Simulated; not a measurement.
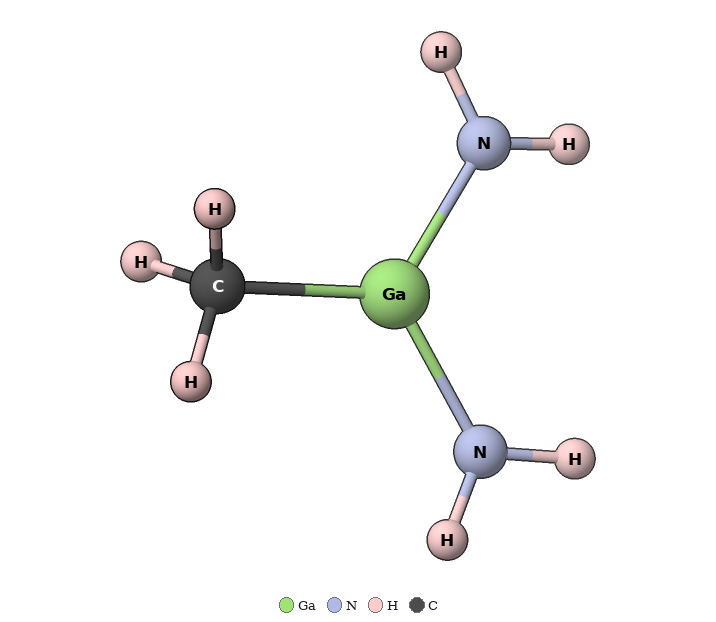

The geometry was computed by an optimisation with PBE0-D4/def2-TZVP. Properties computed with RKS PBE0-D4/def2-TZVPP.

What does the calculation give?

The species is CH7GaN2.
- HOMO energy (Kohn–Sham orbital): −6.57 eV
- LUMO energy (Kohn–Sham orbital): 0.44 eV
- HOMO–LUMO gap: 7.02 eV
- dispersion correction: −15.8 kJ/mol

Run time: a run of the PBE0-D4/def2-TZVPP calculation behind this (11 atoms in its input) took 2.3 s of wall time on 4 threads of Arm Neoverse V2. The host was shared, so the time is rough. The program was a development build.
